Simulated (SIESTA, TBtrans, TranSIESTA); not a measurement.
# Transport through 4 layers of Rh in Ni(100), on the host's in-plane sites, part 4 of 4

Aim: the magnetoresistance of 4 layers of Rh in Ni(100), on the host's in-plane sites. The current runs along the third cell vector; the first and last atoms are layers of the leads.

SIESTA 5.4.2, TranSIESTA 5.4.2 and TBtrans 5.4.2; PBE, numerical atomic orbitals (SZP), PseudoDojo norm-conserving files converted to PSML; Green functions with half-infinite leads (the session's first sound run).

So far, conductance (G₀): step 4 (T(E) at 0 V, case parallel) 0.960.

### Step 6. The junction at zero bias, case antiparallel

This step: PBE, numerical atomic orbitals (SZP), PseudoDojo norm-conserving files converted to PSML; open system by non-equilibrium Green functions (TranSIESTA 5.4.2).

System of this step: 4 layers of Rh in Ni(100), on the host's in-plane sites, antiparallel. The cell holds 16 atoms: 12 Ni and 4 Rh. Cell: a = 2.489 Å, b = 2.489 Å, c = 30.189 Å, α = 90.0°, β = 90.0°, γ = 90.0°. Regions: left electrode layer, 4 atoms (4 Ni); scattering region, 8 atoms (4 Ni and 4 Rh); right electrode layer, 4 atoms (4 Ni). The structure's axis is c.

Changed here: antiparallel.

Input file DEV.fdf:

```
SystemLabel DEV
NumberOfAtoms 16
NumberOfSpecies 2
%block ChemicalSpeciesLabel
  1 28 Ni
  2 45 Rh
%endblock ChemicalSpeciesLabel
LatticeConstant 1.0 Ang
%block LatticeVectors
  2.489016 0.000000 0.000000
  0.000000 2.489016 0.000000
  0.000000 0.000000 30.188616
%endblock LatticeVectors
AtomicCoordinatesFormat Ang
%block AtomicCoordinatesAndAtomicSpecies
  0.000000 0.000000 0.880000 1
  1.244508 1.244508 2.640000 1
  0.000000 0.000000 4.400000 1
  1.244508 1.244508 6.160000 1
  0.000000 0.000000 7.920000 1
  1.244508 1.244508 9.680000 1
  0.000000 0.000000 11.693577 2
  1.244508 1.244508 13.960731 2
  0.000000 0.000000 16.227885 2
  1.244508 1.244508 18.495039 2
  0.000000 0.000000 20.508616 1
  1.244508 1.244508 22.268616 1
  0.000000 0.000000 24.028616 1
  1.244508 1.244508 25.788616 1
  0.000000 0.000000 27.548616 1
  1.244508 1.244508 29.308616 1
%endblock AtomicCoordinatesAndAtomicSpecies
%block DM.InitSpin
  1 0.70
  2 0.70
  3 0.70
  4 0.70
  5 0.70
  6 0.70
  11 -0.70
  12 -0.70
  13 -0.70
  14 -0.70
  15 -0.70
  16 -0.70
%endblock DM.InitSpin
XC.Functional GGA
XC.Authors PBE
PAO.BasisSize SZP
PAO.EnergyShift 0.01 Ry
PAO.SplitNorm 0.15
Mesh.Cutoff 300 Ry
ElectronicTemperature 300 K
Spin polarized
MaxSCFIterations 200
SCF.MustConverge true
SCF.DM.Tolerance 0.002
SCF.H.Tolerance 0.03 eV
TS.SCF.DM.Tolerance 0.0001
TS.SCF.H.Tolerance 2.205e-04 Ry
SCF.Mixer.Method Pulay
SCF.Mixer.Weight 0.05
SCF.Mixer.History 10
WriteMullikenPop 1
%block kgrid.MonkhorstPack
  10 0 0 0.0
  0 10 0 0.0
  0 0 2 0.0
%endblock kgrid.MonkhorstPack
%block TS.Elecs
  Left
  Right
%endblock TS.Elecs
%block TS.Elec.Left
  HS ELEC.TSHS
  DM-init bulk
  chemical-potential Left
  semi-inf-direction -A3
  electrode-position 1
  bulk true
  Eta 0.0001 eV
  Out-of-core true
  tbt.Out-of-core false
%endblock TS.Elec.Left
%block TS.Elec.Right
  HS ELECR.TSHS
  DM-init bulk
  chemical-potential Right
  semi-inf-direction +A3
  electrode-position end -1
  bulk true
  Eta 0.0001 eV
  Out-of-core true
  tbt.Out-of-core false
%endblock TS.Elec.Right
%block TS.ChemPots
  Left
  Right
%endblock TS.ChemPots
%block TS.ChemPot.Left
  mu V/2
  contour.eq
    begin
      C-Left
      T-Left
    end
%endblock TS.ChemPot.Left
%block TS.Contour.C-Left
  part circle
  from -130.0 eV + V/2 to -10 kT + V/2
  points 40
  method g-legendre
%endblock TS.Contour.C-Left
%block TS.Contour.T-Left
  part tail
  from prev to inf
  points 10
  method g-fermi
%endblock TS.Contour.T-Left
%block TS.ChemPot.Right
  mu -V/2
  contour.eq
    begin
      C-Right
      T-Right
    end
%endblock TS.ChemPot.Right
%block TS.Contour.C-Right
  part circle
  from -130.0 eV - V/2 to -10 kT - V/2
  points 40
  method g-legendre
%endblock TS.Contour.C-Right
%block TS.Contour.T-Right
  part tail
  from prev to inf
  points 10
  method g-fermi
%endblock TS.Contour.T-Right
TS.Elecs.Neglect.Principal true
TS.Contours.Eq.Pole 2.5 eV
%block TS.Contours.nEq
  neq
%endblock TS.Contours.nEq
%block TS.Contour.nEq.neq
  part line
  from -|V|/2 - 5 kT to |V|/2 + 5 kT
  delta 0.02 eV
  method mid-rule
%endblock TS.Contour.nEq.neq
Diag.ParallelOverK true
SaveElectrostaticPotential true
DM.UseSaveDM true
SolutionMethod transiesta
TS.Voltage 0 eV
TS.SCF.dQ.Converge false
TS.Contours.nEq.Eta 0.005 eV
```

Command:

```
$ OMP_NUM_THREADS=1 mpirun -n 4 siesta DEV.fdf > antiparallel.scf0.out
```

What it wrote:

```text
[...]
initatomlists: Number of atoms, orbitals, and projectors:     16   208   288
siesta: k-grid: Number of k-points = 116
ts: Voltage                                         =    0.0000 Volts
Attempting to read DM, EDM from TSDE file... Failed...
Attempting to read DM from file... Failed...
InitMesh: MESH = 30 x 30 x 320 = 288000
[...]
iscf     Eharris(eV)        E_KS(eV)     FreeEng(eV)     dDmax    Ef(eV) dHmax(eV)
[...]
ts-scf:   16   -79042.351578   -79042.354998   -79042.354998  0.000036 -3.368503  0.011961
[...]
ts-scf:   18   -79042.337497   -79042.344996   -79042.344996  0.000098 -3.368503  0.003037
ts-q:   139.744    71.762     0.243    71.762     0.243 -0.697E-02 -0.237E-05
ts-scf:   19   -79042.344524   -79042.344756   -79042.344756  0.000017 -3.368503  0.001690
[...]
SCF Convergence by DM+H criterion
max |DM_out - DM_in|         :     0.0000171977
max |H_out - H_in|      (eV) :     0.0016902702
     Q(TS) - Q(dev)          :    -0.0069732330
SCF cycle converged after 19 iterations
Total charge                  [Q]  :    141.99651    141.99651    283.99303
Excess charge                [dQ]  : -6.97323E-03
siesta:         Total =  -67527.597264
siesta:         Fermi =      -3.368503
Job completed
```

Wall time 3.2 min (4 MPI ranks of INTEL XEON PLATINUM 8581C at 2.10GHz (Emerald Rapids), shared host); peak memory 0.93 GiB.

This step gave:

| Property | Result |
| --- | --- |
| orbitals | 208 |
| excess charge of the open region | -0.00697 e |

The open region is not held to a fixed charge; it ends 0.0070 electron under neutrality, which is small.

### Step 7. T(E) at 0 V, case antiparallel

This step: PBE, numerical atomic orbitals (SZP), PseudoDojo norm-conserving files converted to PSML; open system by non-equilibrium Green functions (TBtrans 5.4.2).

Input file TBT.fdf:

```
TS.Voltage 0 eV
%block TBT.k
  20 0 0 0.0
  0 20 0 0.0
  0 0 1 0.0
%endblock TBT.k
%block TBT.Contour.line
  from -1.02 eV to 1.02 eV
  delta 0.04 eV
  method mid-rule
%endblock TBT.Contour.line
TBT.T.Bulk true
TBT.DOS.Gf true
TBT.T.Eig 0
TBT.Elecs.Eta 0.0001 eV
%include DEV.fdf
```

Command:

```
$ OMP_NUM_THREADS=1 mpirun -n 4 tbtrans TBT.fdf > antiparallel.tbt0.out
```

What it wrote:

```text
[set-up: chosen lines alone; mixer, timer, moment and ruler lines and repeats of a warning are left out throughout]
                           *  WELCOME TO TBtrans  *
reinit: Reading from file TBT.fdf
reinit: System Label: DEV
tbt: Number of transport k-points = 202
tbt: Electronic temperature (reference)             =  300.0000 K
tbt: No applied bias
tbt:           >> Electrodes <<
tbt: >> Left
tbt:   Chemical shift                               =    0.000000 eV
tbt:   Electronic temperature                       =  300.000000 K
[...]
Left principal cell is perfect!
 Right principal cell is perfect!
Region (8): [A]-device
  [ 5 -- 12 ]
  [ 1 -- 4 ]
  [ 5 -- 8 ]
  [ 13 -- 16 ]
  [ 9 -- 12 ]
Region (3): [TRI] device region
tbt: [memory] sum of electrode and sparse: 3.876 MB
tbt: Estimated file size of DEV.TBT_UP.nc: 8.303 MB
[...]
Currents (ensure entire Fermi function window):
Left -> Right, V [V] / I [A]:  0.00000     V /  0.00000     A
Left -> Right, V [V] / P [W]:  0.00000     V /  0.00000     W
[...]
tbt: Estimated file size of DEV.TBT_DN.nc: 8.303 MB
[...]
Currents (ensure entire Fermi function window):
Left -> Right, V [V] / I [A]:  0.00000     V /  0.00000     A
Left -> Right, V [V] / P [W]:  0.00000     V /  0.00000     W
```

Run time: 74 s. Hardware: 4 MPI ranks; peak memory 0.28 GiB.

Numbers from this step:

```
transmission of spin up   : 0.6292
transmission of spin down : 0.6292
conductance               : 0.6106 G₀
conductance per area      : 7.64e14 S/m²
```

Each spin. The transmission, up = down by energy, zero at the Fermi level:

| energy (eV) | transmission, up = down |
| --- | --- |
| -1.000 | 0.667 |
| -0.800 | 0.778 |
| -0.760 | 0.916 |
| -0.600 | 0.543 |
| -0.400 | 0.389 |
| -0.200 | 0.543 |
| 0.000 | 0.629 |
| 0.200 | 0.532 |
| 0.400 | 0.510 |
| 0.600 | 0.542 |
| 0.800 | 0.554 |
| 1.000 | 0.586 |

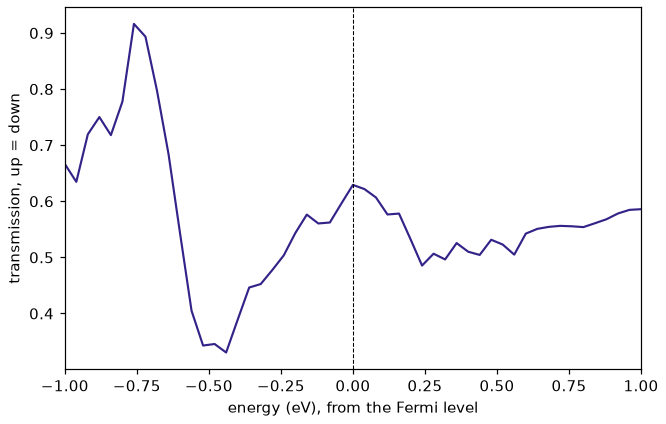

Transmission, up = down against energy.

The conductance is 0.611 G0, 0.64 times that of the case parallel. Per area that is a resistance of 0.00131 Ω µm².

### Step 8. Magnetoresistance

This step: magnetoresistance from the two alignments (SIESTA post-processed).

The two alignments give the magnetoresistance, (G parallel − G antiparallel) / G antiparallel.

Numbers from this step:

```yaml
conductance_parallel: 0.9603 G₀
conductance_antiparallel: 0.6106 G₀
magnetoresistance: 57.27 %
```

### Step 9. Results

| Property | Result |
| --- | --- |
| conductance, parallel | 0.960 G₀ |
| conductance, antiparallel | 0.611 G₀ |
| magnetoresistance | 57.3 % |

What this shows: Turning one lead's moments takes the conductance from 0.960 to 0.611 G0, a magnetoresistance of (0.9603 − 0.6106) / 0.6106 = 57.3 %. In the case parallel the junction passes 64 % of what the lead's channels allow. Its spin polarisation (up − down)/(up + down) at the Fermi level is -43 %, and it runs from -43 to -41 % within 0.08 eV. The geometry stands as built, unrelaxed. The transverse mesh and the energy step were not refined, so the conductance is not shown to be converged. TranSIESTA warns that the electrodes have fewer than the 20 k-points along the current that it recommends. The film keeps the host's in-plane lattice and layer stacking, a strained phase that need not be stable. Moments are collinear throughout. Of the session's 8 records, 1 is not shown: repeated electrode runs and relaxations, cycles of the same form as earlier ones, some side tests of settings, or summaries that rest on unsound runs.

[Logs are printed without paths, hosts, clocks, repeated set-up lines and the standing remarks that a program may print on its own settings, such as how far it seeks lower states.]

[Hosts, paths, dates, database ids (printed as entryN), source tags and the programs' standing remarks are cut or masked in the printed files.]

[The hand estimate by Mott's formula is printed only where it lies within 25 % of the full integral.]
